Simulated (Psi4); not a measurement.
# Single-point calculation, with input and output: SiH₂Cl₂

- system: SiH₂Cl₂, SMILES Cl[SiH2]Cl
- method: wB97M-V/cc-pVDZ, RKS (Psi4 1.11)

The geometry comes from this level: PBE0-D4/def2-TZVP.

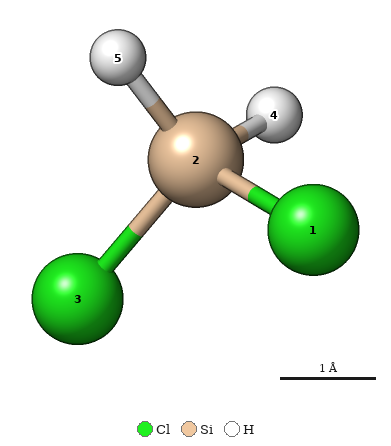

Fig. 1: The structure as given in the input (ball-and-stick view, seen at a tilt; atoms are numbered from 1 in the order of the input).

## Input (input.inp)
```
memory 1.6 GB

molecule {
  0 1
  Cl    -1.036100    -0.393400     1.609300
  Si     0.136800    -0.071700    -0.028900
  Cl    -0.799200     1.196800    -1.324000
  H      0.352000    -1.362200    -0.711200
  H      1.396500     0.556600     0.413400
  symmetry c1
}

set basis cc-pVDZ
set puream true
set scf_type df
set dft_radial_points 99
set dft_spherical_points 590
set df_basis_scf cc-pvdz-jkfit

energy("wb97m-v")
print_variables()
```

Run on 1 thread of Intel Xeon (Sapphire Rapids), 16 GiB of memory available, shared host.

Launch command:
```bash
psi4 -i input.inp -o input.out -n 1
```

## The program's output
```
Psi4 1.11 release

   => Loading Basis Set <=

    Name: CC-PVDZ
    Role: ORBITAL
    Keyword: BASIS

         ---------------------------------------------------------
                                   SCF
                              RKS Reference
                        1 Threads,   1525 MiB Core
         ---------------------------------------------------------

  ==> Geometry <==

    Molecular point group: c1
    Full point group: C1

    Geometry (in Angstrom), charge = 0, multiplicity = 1:

       Center              X                  Y                   Z               Mass
    ------------   -----------------  -----------------  -----------------  -----------------
         CL          -0.449802147562    -0.646337610799     1.520558629271    34.968852682000
         SI           0.723097852438    -0.324637610799    -0.117641370729    27.976926534650
         CL          -0.212902147562     0.943862389201    -1.412741370729    34.968852682000
         H            0.938297852438    -1.615137610799    -0.799941370729     1.007825032230
         H            1.982797852438     0.303662389201     0.324658629271     1.007825032230

  Running in c1 symmetry.

  Rotational constants: A =      0.47199  B =      0.08485  C =      0.07384 [cm^-1]
  Rotational constants: A =  14149.76769  B =   2543.71561  C =   2213.57312 [MHz]
  Nuclear repulsion =  191.963420987880852

  Charge       = 0
  Multiplicity = 1
  Electrons    = 50
  Nalpha       = 25
  Nbeta        = 25

  ==> Algorithm <==

  SCF Algorithm Type is DF.
  DIIS enabled.
  MOM disabled.
  Fractional occupation disabled.
  Guess Type is SAD.
  Energy threshold   = 1.00e-06
  Density threshold  = 1.00e-06
  Integral threshold = 1.00e-12

  ==> Primary Basis <==

  Basis Set: CC-PVDZ
    Blend: CC-PVDZ
    Number of shells: 30
    Number of basis functions: 64
    Number of Cartesian functions: 67
    Spherical Harmonics?: true
    Max angular momentum: 2

  ==> DFT Potential <==

   => LibXC <=

    Version 7.1.2

   => Composite Functional: WB97M-V <=

    wB97M-V Hyb-GGA Exchange-Correlation Functional

    Deriv               =              1
    GGA                 =           TRUE
    Meta                =           TRUE

    Exchange Hybrid     =           TRUE
    MP2 Hybrid          =          FALSE

   => Exchange-Correlation Functionals <=

    1.0000   wB97M-V exchange-correlation functional

   => Exact (HF) Exchange <=

    0.8500            HF,LR [omega = 0.3000]
    0.1500               HF

   => LibXC Density Thresholds  <==

    XC_HYB_MGGA_XC_WB97M_V:  1.00E-13

   => VV10 Non-Local Parameters <=

    VV10 B              =     6.0000E+00
    VV10 C              =     1.0000E-02

   => Molecular Quadrature <=

    Radial Scheme          =       TREUTLER
    Pruning Scheme         =           NONE
    Nuclear Scheme         =       TREUTLER

    Blocking Scheme        =         OCTREE
    BS radius alpha        =              1
    Pruning alpha          =              1
    Radial Points          =             99
    Spherical Points       =            590
    Total Points           =         274128
    Total Blocks           =           2054
    Max Points             =            256
    Max Functions          =             64
    Weights Tolerance      =       1.00E-15

   => Loading Basis Set <=

    Name: CC-PVDZ-JKFIT
    Role: JKFIT
    Keyword: DF_BASIS_SCF

  ==> Integral Setup <==

  DFHelper Memory: AOs need 0.037 GiB; user supplied 0.037 GiB.
  SCF_SUBTYPE=INCORE selected. In-core MEM_DF algorithm will be used.
  Using in-core AOs.

  ==> MemDFJK: Density-Fitted J/K Matrices <==

    J tasked:                   Yes
    K tasked:                   Yes
    wK tasked:                  Yes
    Omega:                3.000E-01
    Memory [MiB]:                37
    Algorithm:                 Core
    Schwarz Cutoff:           1E-12
    Mask sparsity (%):       0.0000
    Fitting Condition:        1E-10

   => Auxiliary Basis Set <=

  Basis Set: CC-PVDZ-JKFIT
    Blend: CC-PVDZ-JKFIT
    Number of shells: 126
    Number of basis functions: 382
    Number of Cartesian functions: 440
    Spherical Harmonics?: true
    Max angular momentum: 3

  Cached 50.0% of DFT collocation blocks in 0.595 [GiB].

  Minimum eigenvalue in the overlap matrix is 1.2419719569E-02.
  Reciprocal condition number of the overlap matrix is 3.3648598706E-03.
    Using symmetric orthogonalization.

  ==> Pre-Iterations <==

  SCF Guess: Superposition of Atomic Densities via on-the-fly atomic UHF (no occupation information).

   -------------------------
    Irrep   Nso     Nmo
   -------------------------
     A         64      64
   -------------------------
    Total      64      64
   -------------------------

  ==> Iterations <==

                           Total Energy        Delta E     RMS |[F,P]|

   @DF-RKS iter SAD: -1210.93186860155174   -1.21093e+03   0.00000e+00
   @DF-RKS iter   1: -1211.09974046501884   -1.67872e-01   2.92854e-03 DIIS/ADIIS
   @DF-RKS iter   2: -1211.11400583818863   -1.42654e-02   1.70185e-03 DIIS/ADIIS
   @DF-RKS iter   3: -1211.12051351552986   -6.50768e-03   2.22110e-04 DIIS/ADIIS
   @DF-RKS iter   4: -1211.12068050129301   -1.66986e-04   5.93283e-05 DIIS
   @DF-RKS iter   5: -1211.12069410253866   -1.36012e-05   1.26708e-05 DIIS
   @DF-RKS iter   6: -1211.12069477173509   -6.69196e-07   1.91370e-06 DIIS
   @DF-RKS iter   7: -1211.12069479031106   -1.85760e-08   4.43108e-07 DIIS
  Energy and wave function converged.

  ==> Post-Iterations <==

   Electrons on quadrature grid:
      Ntotal   =   50.0000002666 ; deviation = 2.666e-07

    Orbital Energies [Eh]
    ---------------------

    Doubly Occupied:

       1A   -101.885439     2A   -101.885433     3A    -66.506457
       4A     -9.653513     5A     -9.653487     6A     -7.355811
       7A     -7.355804     8A     -7.350073     9A     -7.350065
      10A     -7.349779    11A     -7.349771    12A     -5.527806
      13A     -3.843695    14A     -3.841764    15A     -3.839207
      16A     -0.977592    17A     -0.950824    18A     -0.666585
      19A     -0.514754    20A     -0.513487    21A     -0.513109
      22A     -0.440500    23A     -0.439138    24A     -0.425525
      25A     -0.412117

    Virtual:

      26A      0.083683    27A      0.083756    28A      0.125013
      29A      0.143731    30A      0.313097    31A      0.331242
      32A      0.333419    33A      0.339628    34A      0.373644
      35A      0.384577    36A      0.465096    37A      0.470856
      38A      0.491606    39A      0.597299    40A      0.639328
      41A      0.657262    42A      0.689797    43A      0.714786
      44A      0.779071    45A      0.789401    46A      0.795236
      47A      0.824345    48A      0.830558    49A      0.859313
      50A      0.904188    51A      0.914472    52A      0.919691
      53A      0.925637    54A      0.947744    55A      0.977225
      56A      1.071225    57A      1.327471    58A      1.360286
      59A      1.416868    60A      1.542724    61A      1.586538
      62A      1.669233    63A      1.925953    64A      2.026435

    Final Occupation by Irrep:
              A
    DOCC [    25 ]
    NA   [    25 ]
    NB   [    25 ]

  @DF-RKS Final Energy: -1211.12069479031106

   => Energetics <=

    Nuclear Repulsion Energy =            191.9634209878808520
    One-Electron Energy =               -2055.3813592410492674
    Two-Electron Energy =                 712.2224441035076552
    DFT Exchange-Correlation Energy =     -60.1319582567098934
    Empirical Dispersion Energy =           0.0000000000000000
    VV10 Nonlocal Energy =                  0.2067576160596818
    Total Energy =                      -1211.1206947903108357

Computation Completed

Properties will be evaluated at   0.000000,   0.000000,   0.000000 [a0]

Properties computed using the SCF density matrix

 Multipole Moments:

 ------------------------------------------------------------------------------------
     Multipole            Electronic (a.u.)      Nuclear  (a.u.)        Total (a.u.)
 ------------------------------------------------------------------------------------

 L = 1.  Multiply by 2.5417464519 to convert [e a0] to [Debye]
 Dipole X            :         -2.8918718            3.3608640            0.4689921
 Dipole Y            :          1.2984298           -1.5089095           -0.2104797
 Dipole Z            :          0.4704399           -0.5468273           -0.0763874
 Magnitude           :                                                    0.5197022

 ------------------------------------------------------------------------------------

	total time  =         37 seconds =       0.62 minutes

  Variable Map:
  ----------------------------------------------------------------------------
  "CURRENT ENERGY"              =>   -1211.120694790311
  "CURRENT REFERENCE ENERGY"    =>   -1211.120694790311
  "DD SOLVATION ENERGY"         =>       0.000000000000
  "DFT FUNCTIONAL TOTAL ENERGY" =>   -1211.120694790311
  "DFT TOTAL ENERGY"            =>   -1211.120694790311
  "DFT VV10 ENERGY"             =>       0.206757616060
  "DFT XC ENERGY"               =>     -60.131958256710
  "GRID ELECTRONS ALPHA"        =>      25.000000133299
  "GRID ELECTRONS BETA"         =>      25.000000133299
  "GRID ELECTRONS TOTAL"        =>      50.000000266598
  "NUCLEAR REPULSION ENERGY"    =>     191.963420987881
  "ONE-ELECTRON ENERGY"         =>   -2055.381359241049
  "PCM POLARIZATION ENERGY"     =>       0.000000000000
  "PE ENERGY"                   =>       0.000000000000
  "SCF ITERATION ENERGY"        =>   -1211.120694790311
  "SCF ITERATIONS"              =>       7.000000000000
  "SCF TOTAL ENERGY"            =>   -1211.120694790311
  "TWO-ELECTRON ENERGY"         =>     712.222444103508
  "XC GRID RADIAL POINTS"       =>      99.000000000000
  "XC GRID SPHERICAL POINTS"    =>     590.000000000000
  "XC GRID TOTAL POINTS"        =>  274128.000000000000

  Array Variable Map:
  ----------------------------------------------------------------------------
  "CURRENT DIPOLE"              =>       0.468992144949 ... -0.076387420733 1 by 3
  "SCF DIPOLE"                  =>       0.468992144949 ... -0.076387420733 1 by 3
  "SCF TOTAL ENERGIES"          =>   -1210.931868601552 ... -1211.120694790311 1 by 8

    Psi4 run time: 0:00:37.21
```

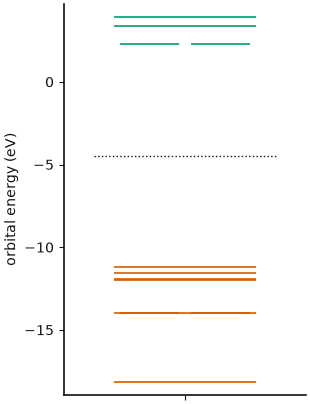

Fig. 2: Orbital energies near the frontier; the dotted line parts filled from empty levels, and levels within 0.02 eV of each other stand side by side. Highest filled −11.21 eV, lowest empty 2.28 eV, 13.49 eV apart.

## Summary

- outcome: converged
- total energy: −1211.120695 hartree
- basis functions: 64
- HOMO: −11.21 eV
- LUMO: 2.28 eV
- dipole moment: 1.32 D
- wall time: 39 s
- peak memory: 0.89 GiB
